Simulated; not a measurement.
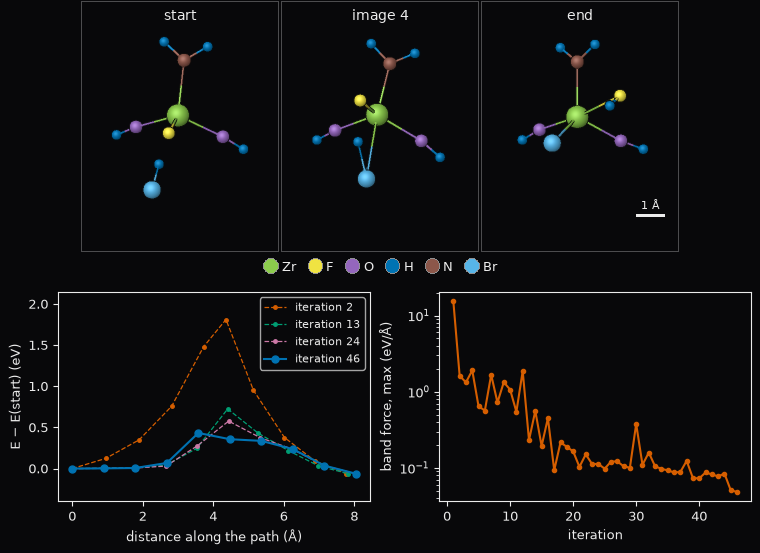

NEB run on ZrNH5O2BrF. Images are numbered from 0 (start) to 9 (end). The plot follows the band through its iterations. The picture is a ball-and-stick view, seen from a free direction.

These are results of an electronic-structure code, RHF/def2-SVP, not measurements. Set-up: 8 movable images; no climbing image; force threshold 0.05 eV/Å; iteration limit 60; starting path through a guess of the saddle point.

Question: How did the profile develop, and is the result final?

Answer: The run is converged, with reservations. The band converged in 46 iterations. The largest component of the band force went from 15 to 0.048 eV/Å. No image climbed, so unless symmetry puts the highest image on the saddle point, the true maximum along this path can be higher. The first iteration put the highest image at 4.39 eV. The energy climbs by 0.43 eV to image 4 and then falls by 0.50 eV, so the end point sits at −0.06 eV.

Limits of the set-up: Hartree-Fock leaves out electron correlation.

Timing: the run behind this (11 atoms in its input) needed 14 min on 4 threads of Arm Neoverse V1, with a peak memory of 0.45 GiB. The host was shared with other jobs. The program was a development build.
